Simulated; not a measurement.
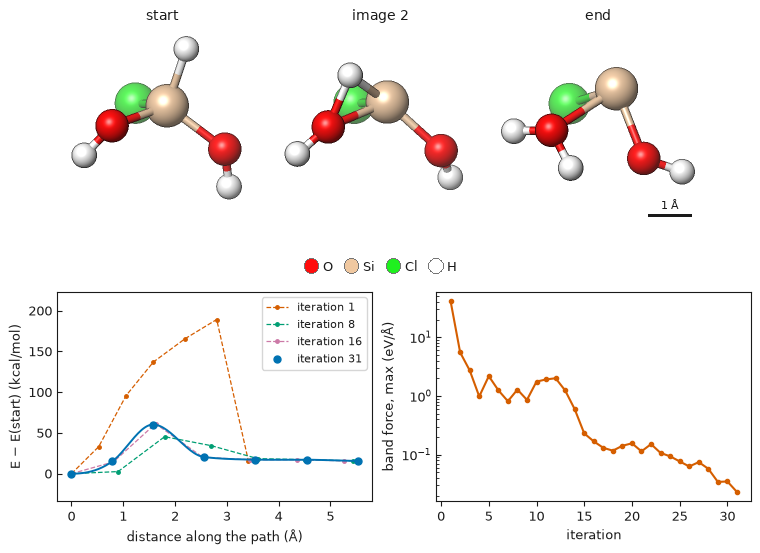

A nudged-elastic-band calculation for SiH3O2Cl. Images are numbered from 0 (start) to 6 (end). The plot follows the band through its iterations. Style: ball-and-stick. Shown at a tilt.

The calculation used RKS PBE0-D4/6-31G.

The input:
```yaml
crystal:
  periodic: [false, false, false]
  atoms:
    - { symbol: O, position_ang: [0.016975, 1.400562, -0.677173] }
    - { symbol: Si, position_ang: [0.160677, 0.116214, 0.411766] }
    - { symbol: O, position_ang: [0.862631, -1.294847, -0.199657] }
    - { symbol: Cl, position_ang: [-1.853225, -0.403887, 1.080787] }
    - { symbol: H, position_ang: [-0.590873, 1.494327, -1.421228] }
    - { symbol: H, position_ang: [0.998803, 0.583378, 1.531843] }
    - { symbol: H, position_ang: [0.466312, -1.963747, -0.772038] }
basis:
  gaussian: { orbitals: "6-31G" }
hamiltonian:
  xc: pbe0
  dispersion: d4
neb:
  order_check: false
  images: 5
  f_tol: 0.03
  max_iterations: 60
  final_atoms:
    - { symbol: O, position_ang: [0.02730229, 1.1797683, -0.58601375] }
    - { symbol: Si, position_ang: [-0.21193233, 0.57710478, 1.07118902] }
    - { symbol: O, position_ang: [0.92521765, -0.83248002, 0.18328377] }
    - { symbol: Cl, position_ang: [-2.02521067, -0.83311534, 0.7465392] }
    - { symbol: H, position_ang: [-0.27093849, 2.02703498, -0.94182524] }
    - { symbol: H, position_ang: [0.95981128, -0.41883422, -0.71838976] }
    - { symbol: H, position_ang: [0.65705028, -1.76747849, 0.19951676] }
  initial_path:
    images:
      - { positions_ang: [[0.016975, 1.400562, -0.677173], [0.160677, 0.116214, 0.411766], [0.862631, -1.294847, -0.199657], [-1.853225, -0.403887, 1.080787], [-0.590873, 1.494327, -1.421228], [0.998803, 0.583378, 1.531843], [0.466312, -1.963747, -0.772038]] }
      - { positions_ang: [[-0.03301439, 1.45015019, -0.56750829], [0.08765142, 0.15857959, 0.46471306], [0.83462082, -1.16605886, -0.21618572], [-1.85577749, -0.43884446, 0.9645911], [-0.53109003, 1.46476933, -1.3837555], [1.05945127, 0.37732938, 1.21459456], [0.49945841, -1.91392518, -0.52214921]] }
      - { positions_ang: [[-0.08300379, 1.49973838, -0.45784358], [0.01462584, 0.20094519, 0.51766012], [0.80661063, -1.03727072, -0.23271444], [-1.85832998, -0.47380192, 0.8483952], [-0.47130707, 1.43521165, -1.346283], [1.12009954, 0.17128077, 0.89734612], [0.53260482, -1.86410336, -0.27226042]] }
      - { positions_ang: [[-0.13299318, 1.54932657, -0.34817887], [-0.05839973, 0.24331078, 0.57060718], [0.77860045, -0.90848258, -0.24924315], [-1.86088247, -0.50875938, 0.7321993], [-0.4115241, 1.40565398, -1.3088105], [1.1807478, -0.03476785, 0.58009768], [0.56575123, -1.81428154, -0.02237162]] }
      - { positions_ang: [[-0.07956136, 1.42614048, -0.42745716], [-0.10957727, 0.35457545, 0.73746779], [0.82747285, -0.88314839, -0.10506751], [-1.91565854, -0.61687803, 0.73697926], [-0.36466223, 1.61278098, -1.18648208], [1.1071023, -0.16278997, 0.14726853], [0.59618425, -1.79868052, 0.05159117]] }
      - { positions_ang: [[-0.02612954, 1.30295439, -0.50673546], [-0.1607548, 0.46584012, 0.90432841], [0.87634525, -0.85781421, 0.03910813], [-1.9704346, -0.72499668, 0.74175923], [-0.31780036, 1.81990798, -1.06415366], [1.03345679, -0.2908121, -0.28556062], [0.62661726, -1.7830795, 0.12555397]] }
      - { positions_ang: [[0.02730229, 1.1797683, -0.58601375], [-0.21193233, 0.57710478, 1.07118902], [0.92521765, -0.83248002, 0.18328377], [-2.02521067, -0.83311534, 0.7465392], [-0.27093849, 2.02703498, -0.94182524], [0.95981128, -0.41883422, -0.71838976], [0.65705028, -1.76747849, 0.19951676]] }
```

Run as
```bash
dft run input.yaml --threads 1 --pin off --max-ram 2048MiB --backend cpu --events-out ev --progress --plain --runs-dir out
```

> Judge this run.

The result is final at these settings. The band converged in 31 iterations. The largest component of the band force went from 41 to 0.023 eV/Å. The climbing image converged on the top of the path. Its vibrational analysis gives one imaginary mode (1467i cm⁻¹), as a transition state must have. The first iteration put the highest image at 189.2 kcal/mol. The highest point, image 2, lies 60.3 kcal/mol above the start and 44.5 kcal/mol above the end; the end is at +15.8 kcal/mol relative to the start.

The run took 5.7 min on 1 thread of Arm Neoverse V1, on a shared host, peak memory 0.11 GiB.
